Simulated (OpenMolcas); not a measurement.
# C2H7NSi (SMILES C=NC[SiH3]): a chain of runs, part 2 of 3

OpenMolcas 26.06. The steps go on from the part before.

### 5 An energy scan at SC-NEVPT2(2,2)/ANO-RCC-VDZP (DKH2, RICD fitting, pt2 variant SC-NEVPT2) (run 4)

Contents of step4.inp:

```
>>> COPY $CurrDir/step2.RasOrb $Project.RasOrb
>>> ForEach K in (1, 2, 3, 4, 5, 6, 7, 8, 9)

&GATEWAY
  COORD=$CurrDir/point$K.xyz
  BASIS=ANO-RCC-VDZP
  GROUP=NoSym
  RICD

&SEWARD

&RASSCF
  FILEORB=$Project.RasOrb
  SPIN=1
  NACTEL=2 0 0
  INACTIVE=19
  RAS2=2
  ORBLISTING=Nothing

&CASPT2
  SC-NEVPT2
  FROZEN=8
>>> EndDo
```

On the command line:

```bash
$ export MOLCAS_MEM=1860
$ pymolcas step4.inp > step4.log
```

What it wrote:

```text
--- Start Module: gateway ---

                                              &GATEWAY

                       available to each process: 1.9 GB of memory, 1 thread

++    Symmetry information:
      ---------------------

                    Character Table for C1

                             E
                    a        1  x, y, xy, Rz, z, xz, Ry, yz, Rx, I
--

++    Basis set information:
      ----------------------

      Basis set label: C.ANO-RCC...3S2P1D.

      Electronic valence basis set:
      ------------------
      Associated Effective Charge   6.000000 au
      Associated Actual Charge      6.000000 au
      Nuclear Model: Point charge

      Shell  nPrim  nBasis  Cartesian Spherical Contaminant
         s      14       3        X
         p       9       2        X
         d       4       1                 X

      Basis set label: N.ANO-RCC...3S2P1D.

      Electronic valence basis set:
      ------------------
      Associated Effective Charge   7.000000 au
      Associated Actual Charge      7.000000 au
      Nuclear Model: Point charge

      Shell  nPrim  nBasis  Cartesian Spherical Contaminant
         s      14       3        X
         p       9       2        X
         d       4       1                 X

      Basis set label: C.ANO-RCC...3S2P1D.

      Electronic valence basis set:
      ------------------
      Associated Effective Charge   6.000000 au
      Associated Actual Charge      6.000000 au
      Nuclear Model: Point charge

      Shell  nPrim  nBasis  Cartesian Spherical Contaminant
         s      14       3        X
         p       9       2        X
         d       4       1                 X

      Basis set label: SI.ANO-RCC...4S3P1D.

      Electronic valence basis set:
      ------------------
      Associated Effective Charge  14.000000 au
      Associated Actual Charge     14.000000 au
      Nuclear Model: Point charge

      Shell  nPrim  nBasis  Cartesian Spherical Contaminant
         s      17       4        X
         p      12       3        X
         d       5       1                 X

      Basis set label: H.ANO-RCC...2S1P.

      Electronic valence basis set:
      ------------------
      Associated Effective Charge   1.000000 au
      Associated Actual Charge      1.000000 au
      Nuclear Model: Point charge

      Shell  nPrim  nBasis  Cartesian Spherical Contaminant
         s       8       2        X
         p       4       1        X
--

++    Molecular structure info:
      -------------------------

                    ************************************************
                    **** Cartesian Coordinates / bohr, angstrom ****
                    ************************************************

     Center  Label                x              y              z                     x              y              z
        1      C1              -1.304049       3.695849       0.606925             -0.690073       1.955759       0.321171
        2      N2              -1.982839       1.510948      -0.046731             -1.049273       0.799559      -0.024729
        3      C3              -0.660786      -0.624632       0.982414             -0.349673      -0.330541       0.519871
[... 7 lines of this table left out ...]
       11      H11              2.530772      -4.466634      -0.519918              1.339227      -2.363641      -0.275129

                    ***************************************
                    *    InterNuclear Distances / bohr    *
                    ***************************************

               1 C1            2 N2            3 C3            4 SI4           5 H5            6 H6
    1 C1       0.000000
    2 N2       2.379457        0.000000
    3 C3       4.384214        2.714344        0.000000
    4 SI4      6.799894        5.162482        3.576001        0.000000
[... 6 lines of this table left out ...]
   11 H11      9.088551        7.505203        5.215748        2.812510       10.723528        9.173929

               7 H7            8 H8            9 H9           10 H10          11 H11
    7 H7       0.000000
    8 H8       3.360627        0.000000
    9 H9       6.899016        5.764849        0.000000
   10 H10      5.677914        6.975916        4.582700        0.000000
   11 H11      5.626576        5.658531        4.579426        4.583067        0.000000

                    *******************************************
                    *    InterNuclear Distances / angstrom    *
                    *******************************************

               1 C1            2 N2            3 C3            4 SI4           5 H5            6 H6
    1 C1       0.000000
    2 N2       1.259154        0.000000
    3 C3       2.320026        1.436369        0.000000
    4 SI4      3.598349        2.731868        1.892338        0.000000
[... 6 lines of this table left out ...]
   11 H11      4.809454        3.971582        2.760055        1.488316        5.674647        4.854634

               7 H7            8 H8            9 H9           10 H10          11 H11
    7 H7       0.000000
    8 H8       1.778367        0.000000
    9 H9       3.650802        3.050627        0.000000
   10 H10      3.004623        3.691496        2.425060        0.000000
   11 H11      2.977456        2.994366        2.423328        2.425255        0.000000

[... 158 lines left out ...]
                                         RASSCF iterations: Energy and convergence statistics
[... 22 lines left out ...]
      conf/sym  11     Coeff  Weight
[... 24 lines left out ...]
      Final state energy(ies):
[... 91 lines left out ...]
      Spin density orbitals for root   1 are written to the SPDORB.1 file
[... 93 lines left out ...]
      Reference energy:        -423.8792348068
[... 16 lines left out ...]
      Total energy:            -424.4201652444
[... 328 lines left out ...]
      Convergence after  9 iterations
[... 16 lines left out ...]
      Natural orbitals and occupation numbers for root  1
[... 23 lines left out ...]
::    RASSCF root number  1 Total energy:   -423.89006395
[... 100 lines left out ...]
 ###    WARNING: User changed nr of frozen orbitals.                         ###
[... 84 lines left out ...]
      Total energy:            -424.4307559623
[... 15 lines left out ...]
      Reference weight:           0.83438
[... 334 lines left out ...]
      Note: transformation to natural orbitals
[... 12 lines left out ...]
      *                                                    Final results                                                     *
[... 20 lines left out ...]
      Von Neumann Entropy (Root   1) =  0.09454
[... 145 lines left out ...]
      Imaginary shift                            0.00
[... 40 lines left out ...]
      Reference weight:           0.83378
[... 27 lines left out ...]
::    SC-NEVPT2 Root  1     Total energy:   -424.42561747
[... 323 lines left out ...]
      printout of CI-coefficients larger than  0.05 for root  1
[... 12 lines left out ...]
++    Final optimization conditions:
[... 46 lines left out ...]
      Dipole Moment (debye):
[... 134 lines left out ...]
 Compute H0 matrices for state    1
[... 29 lines left out ...]
  FINAL SC-NEVPT2 RESULT:
[... 253 lines left out ...]
      Nuclear repulsion energy =  154.87200518
[... 90 lines left out ...]
      energy=    -423.829088
[... 15 lines left out ...]
      RASSCF energy for state  1                   -423.82908799
[... 100 lines left out ...]
      Natural orbitals for root   1 are written to the RASORB.1 file
[... 92 lines left out ...]
  FINAL PC-NEVPT2 RESULT:
[... 15 lines left out ...]
      Reference energy:        -423.8290879865
[... 318 lines left out ...]
                                         RASSCF iterations: Energy and convergence statistics
[... 22 lines left out ...]
      conf/sym  11     Coeff  Weight
[... 24 lines left out ...]
      Final state energy(ies):
[... 91 lines left out ...]
      Spin density orbitals for root   1 are written to the SPDORB.1 file
[... 93 lines left out ...]
      Reference energy:        -423.7895397776
[... 16 lines left out ...]
      Total energy:            -424.3288002434
[... 325 lines left out ...]
      Convergence after 11 iterations
[... 16 lines left out ...]
      Natural orbitals and occupation numbers for root  1
[... 23 lines left out ...]
::    RASSCF root number  1 Total energy:   -423.75652409
[... 100 lines left out ...]
 ###    WARNING: User changed nr of frozen orbitals.                         ###
[... 84 lines left out ...]
      Total energy:            -424.2950444823
[... 15 lines left out ...]
      Reference weight:           0.83076
[... 331 lines left out ...]
      Note: transformation to natural orbitals
[... 12 lines left out ...]
      *                                                    Final results                                                     *
[... 20 lines left out ...]
      Von Neumann Entropy (Root   1) =  0.83782
[... 145 lines left out ...]
      Imaginary shift                            0.00
[... 40 lines left out ...]
      Reference weight:           0.83075
[... 27 lines left out ...]
::    SC-NEVPT2 Root  1     Total energy:   -424.27175293
[... 320 lines left out ...]
      printout of CI-coefficients larger than  0.05 for root  1
[... 12 lines left out ...]
++    Final optimization conditions:
[... 46 lines left out ...]
      Dipole Moment (debye):
[... 11 lines left out ...]
      LoProp population analysis for root number:  1
      -----------------------------------------------

++    LoProp analysis:
      ----------------

++    Static properties:
      ------------------

      LoProp Charges per center

                   C1       N2       C3       SI4      H5       H6       H7       H8       H9       H10
      Nuclear      6.0000   7.0000   6.0000  14.0000   1.0000   1.0000   1.0000   1.0000   1.0000   1.0000
      Electronic  -5.9826  -7.2574  -6.2901 -13.3549  -1.0031  -0.8970  -0.8891  -0.9257  -1.1351  -1.1262

      Total        0.0174  -0.2574  -0.2901   0.6451  -0.0031   0.1030   0.1109   0.0743  -0.1351  -0.1262

                   H11
      Nuclear      1.0000
      Electronic  -1.1388

      Total       -0.1388
--

      Natural Bond Order analysis for root number:  1

++    Natural Bond Order analysis
      ---------------------------
      Based on LoProp computed density
      -------------------------------------------------------------------------------------
      Atom A       Atom B       Bond Order
      -------------------------------------------------------------------------------------
      NBO located      0.997 non-bonded electrons on atom C1
      NBO located      0.998 non-bonded electrons on atom N2
      NBO located      0.998 non-bonded electrons on atom C3
      NBO located      1.004 non-bonded electrons on atom SI4
      NBO located      1.000 non-bonded electrons on atom SI4
      NBO located      0.999 non-bonded electrons on atom SI4
      NBO located      0.999 non-bonded electrons on atom SI4
      NBO located      0.999 non-bonded electrons on atom SI4
      The remaining   15.558 electrons are to be considered as diffuse
--

--

      Average orbitals are written to the RASORB file
      Natural orbitals for root   1 are written to the RASORB.1 file
      Spin density orbitals for root   1 are written to the SPDORB.1 file

--- Stop Module: rasscf /rc=_RC_ALL_IS_WELL_ ---
--- Module rasscf spent 3 seconds ---

--- Start Module: caspt2 ---

                                              &CASPT2

                       available to each process: 1.9 GB of memory, 1 thread

 ###############################################################################
 ###    WARNING: User changed nr of frozen orbitals.                         ###
 ###############################################################################

++    Wave function specifications:
      -----------------------------

      Number of closed shell electrons          22
      Number of electrons in active shells       2
      Max number of holes in RAS1 space          0
      Max number of electrons in RAS3 space      0
      Number of inactive orbitals               11
      Number of active orbitals                  2
      Number of secondary orbitals              74
      Spin quantum number                      0.0
      State symmetry                             1
      Number of CSFs                             3
      Number of CASSCF root(s) available         1
      NEVPT2 state passed to geometry opt.       1
      A file JOBMIX will be created
      This is a CASSCF or RASSCF reference function
--

++    Orbital specifications:
      -----------------------

      Symmetry species                           1
                                                 a
      Frozen orbitals                            8
      Inactive orbitals                         11
      Active orbitals                            2
      Secondary orbitals                        74
      Deleted orbitals                           0
      Number of basis functions                 95
--

++    NEVPT2 specifications:
      ----------------------

      Type of calculation                        SS-NEVPT2
      Internal contraction for energies          partially and strongly contracted
                                                 (PC-NEVPT2 and SC-NEVPT2)
      Denominator threshold for SC-NEVPT2        1.00E-09
      Fock operator                              state-specific
      0th-order Hamiltonian                      DYALL
      IPEA shift                                 0.00
      Real shift                                 0.00
      Imaginary shift                            0.00
      The input orbitals will be transformed to quasi-canonical
--

--------------------------------------------------------------------------------
 Estimated memory requirements:
  POLY3 :                   250070
  RHS:                      646576
  SIGMA :                   616300
  PRPCTL:                        0
 Available workspace:    232483962

++ NEVPT2 computation for group   1

********************************************************************************
 Multi-State initialization phase begins for group   1
--------------------------------------------------------------------------------
********************************************************************************
 Compute H0 matrices for state    1
--------------------------------------------------------------------------------
--------------------------------------------------------------------------------
 H0 matrices have been computed.

********************************************************************************
  NEVPT2 EQUATION SOLUTION
--------------------------------------------------------------------------------

  Total nr of NEVPT2 parameters:
   Before reduction:      488556
   After  reduction:      476352

 Variance of |WF0>:       1.6831897060
-----------------------------------------------------------------------------------------------------------------------------

  FINAL PC-NEVPT2 RESULT:

      Reference energy:        -423.7255749382
      E2 (Non-variational):      -0.5359581122
      E2 (Variational):          -0.5359581122
      Total energy:            -424.2615330504
      Residual norm:              0.0000000000
      Reference weight:           0.83116

      Contributions to the PC-NEVPT2 correlation energy
      Active & Virtual Only:         -0.0001487907
      One Inactive Excited:          -0.0396344228
      Two Inactive Excited:          -0.4961748987

  FINAL SC-NEVPT2 RESULT:

      Reference energy:        -423.7255749382
      E2 (Non-variational):      -0.5359088922
      E2 (Variational):          -0.5359088922
      Total energy:            -424.2614838304
      Residual norm:              0.0000000000
      Reference weight:           0.83127

      Contributions to the SC-NEVPT2 correlation energy
      Active & Virtual only:         -0.0001488354
      One Inactive Excited:          -0.0395885124
      Two Inactive Excited:          -0.4961715443

   (Skip denominator check etc. with SC-NEVPT2 wavefunction)

   (Skipping property calculation,
    use PROP keyword to activate)
--

  Total SC-NEVPT2 energies:
::    SC-NEVPT2 Root  1     Total energy:   -424.26148383

  A NEW JOBIPH FILE NAMED 'JOBMIX' IS PREPARED.
********************************************************************************
--- Stop Module: caspt2 /rc=_RC_ALL_IS_WELL_ ---

>>> END FOREACH

.##################.
.# Happy landing! #.
.##################.

    Timing: Wall=71.58 User=62.44 System=4.95
```

It took 72 s on 1 thread of Arm Neoverse V1, shared host; peak memory 0.084 GiB.

The scan, from its lowest point:

```tsv
H5–C1 (Å)	energy (kJ/mol)
0.980	27.7
1.089	0.0
1.198	13.4
1.361	69.0
1.579	162.4
1.851	267.6
2.178	356.5
2.613	417.3
3.267	444.3
```

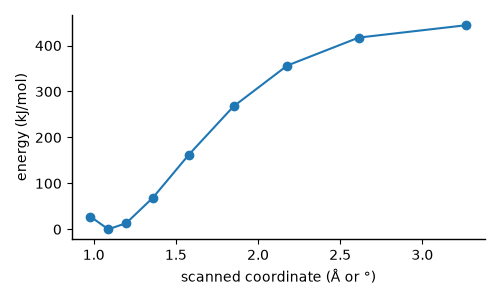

Energy along the scan.

(Continued in part 3 of 3.)
